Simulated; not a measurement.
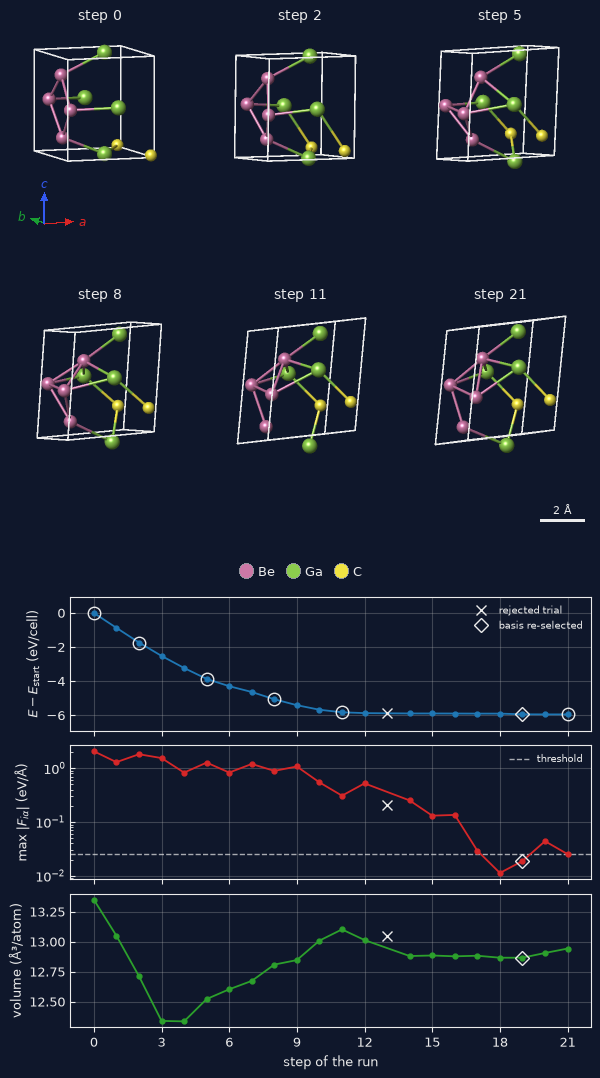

Frames of a relaxation of a crystal of Be4Ga2C (a generated structure, set up in P1) (coarse preliminary run), marked on the history of the run. Style: ball-and-stick. Shown: the cell of the calculation, slightly off an axis.

These are results of DFT PBE, scalar-relativistic, plane waves, PAW, not measurements. Settings: plane-wave cutoff 420 eV; k-point mesh 6 × 6 × 6; occupations gaussian; smearing width 0.2 eV; no spin polarisation; cell and atoms relaxed; force threshold 0.025 eV/Å; at most 60 steps.

> What happens along the run?

The run was cut off at its time limit before the relaxation converged, so the last structure is only a point on the way. The largest move relative to the cell is that of the C atom, 1.61 Å along [−1 −1 2]. By element the largest moves are C 1.61 Å, Ga 0.88 Å, Be 0.69 Å. The drawn cell changes as follows: a 4.216 → 4.182 Å (−0.8 %), b 4.705 → 4.220 Å (−10.3 %), c 4.712 → 5.389 Å (+14.4 %), α 90.0° → 105.3°, β 89.7° → 81.4°, γ 90.7° → 94.8°; the volume changes by −3.1 %. Some distances before and after: Be–C 2.687 → 4.626 Å, Be–C 2.612 → 3.936 Å, Be–Ga 3.373 → 2.328 Å, Be–C 2.681 → 1.739 Å. Among the angles between lasting bonds that change: Be–Be–Be 119.5° → 74.2°, Be–Be–Ga 101.5° → 60.4°, Be–Be–Ga 105.8° → 66.3°. The space group stays P1 (No. 1). Over 19 accepted moves (21 points after the start) the energy falls by 5.947 eV per cell of the calculation. Largest force component: 2.1 eV/Å at the start, 0.025 eV/Å at the end. Pressure: 0.73 GPa at the start and −0.06 GPa at the end. The line search rejected the trial step at point 13 of the run, counted from 0. At 1 point the geometry stayed and the basis and grid were re-selected for the new cell (energy shift of 41.1 meV per cell of the calculation at most each time). Energy changes below include the shifts from bases selected anew. From step 0 to 2: the C atom moves most (0.39 Å), volume −4.8 %, energy −1.732 eV per cell of the calculation. From step 2 to 5: the C atom moves most (0.59 Å), volume −1.5 %, energy −2.133 eV per cell of the calculation. From step 5 to 8: the C atom moves most (0.55 Å), volume +2.3 %, energy −1.194 eV per cell of the calculation. From step 8 to 11: a Be atom moves most (0.35 Å), volume +2.3 %, energy −0.764 eV per cell of the calculation. From step 11 to 21: a Be atom moves most (0.26 Å), volume −1.2 %, energy −0.124 eV per cell of the calculation.

| step | E − E(0), meV/atom | largest force component, eV/Å | pressure, GPa | volume, Å³/atom | note |
| --- | --- | --- | --- | --- | --- |
| 0 | 0.00 | 2.0714 | 0.73 | 13.351 |  |
| 1 | -124.50 | 1.2988 | 0.13 | 13.050 |  |
| 2 | -247.41 | 1.8224 | 0.47 | 12.713 |  |
| 3 | -359.48 | 1.5476 | 2.79 | 12.340 |  |
| 4 | -460.73 | 0.8309 | 3.00 | 12.336 |  |
| 5 | -552.19 | 1.2750 | 0.93 | 12.523 |  |
| 6 | -613.33 | 0.8329 | 0.44 | 12.604 |  |
| 7 | -661.79 | 1.2016 | 0.89 | 12.674 |  |
| 8 | -722.69 | 0.8942 | 0.19 | 12.810 |  |
| 9 | -772.33 | 1.0787 | 1.61 | 12.847 |  |
| 10 | -810.42 | 0.5470 | -0.06 | 13.009 |  |
| 11 | -831.80 | 0.3094 | -0.56 | 13.103 |  |
| 12 | -838.69 | 0.5238 | -0.60 | 13.014 |  |
| 13 | -838.31 | 0.2074 | -0.47 | 13.046 | rejected |
| 14 | -841.65 | 0.2524 | 0.31 | 12.881 |  |
| 15 | -841.74 | 0.1315 | -0.08 | 12.886 |  |
| 16 | -842.15 | 0.1358 | 0.13 | 12.879 |  |
| 17 | -842.85 | 0.0294 | -0.14 | 12.884 |  |
| 18 | -842.89 | 0.0113 | 0.03 | 12.867 |  |
| 19 | -848.77 | 0.0188 | 0.59 | 12.867 | same geometry, new basis |
| 20 | -849.43 | 0.0441 | 0.12 | 12.906 |  |
| 21 | -849.57 | 0.0253 | -0.06 | 12.943 |  |

The PBE cell relaxation behind this (7 atoms in its input) was stopped at its time limit after 9.7 min of wall time on one thread of Intel Xeon Platinum 8488C (Sapphire Rapids), with a peak memory of 0.56 GiB. Command: `dft run input.yaml --threads 1 --pin off --max-ram 2560MiB --backend cpu --events-out ev --progress --plain --runs-dir out`. The host was shared, and the program was a development build.
